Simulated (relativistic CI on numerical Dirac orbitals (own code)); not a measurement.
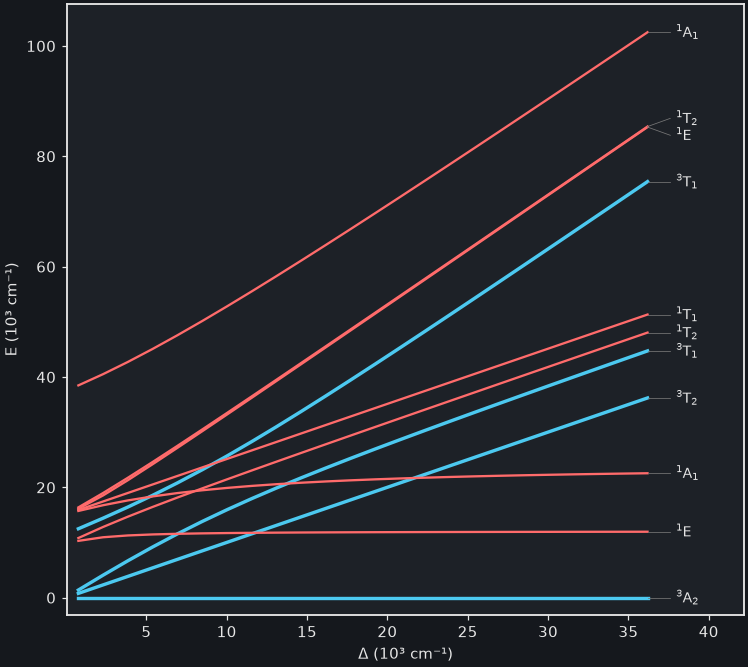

Energies of the terms of d⁸ in an octahedral field as Δ is swept, with B = 770 cm⁻¹, C = 2,940 cm⁻¹. Parametric ligand-field model of a d shell (Racah B and C, crystal field, no spin-orbit coupling), computed by exact diagonalisation. Parity subscripts are left off.

Where does the ground state change, and which bands are spin-allowed?

Answer. The ground term is ³A₂ over the whole range. At Δ = 16,170 cm⁻¹ the lowest spin-allowed transitions from ³A₂ go to ³T₂ at 16,200 cm⁻¹ (618 nm), ³T₁ at 23,500 cm⁻¹ (426 nm) and ³T₁ at 36,600 cm⁻¹ (273 nm).
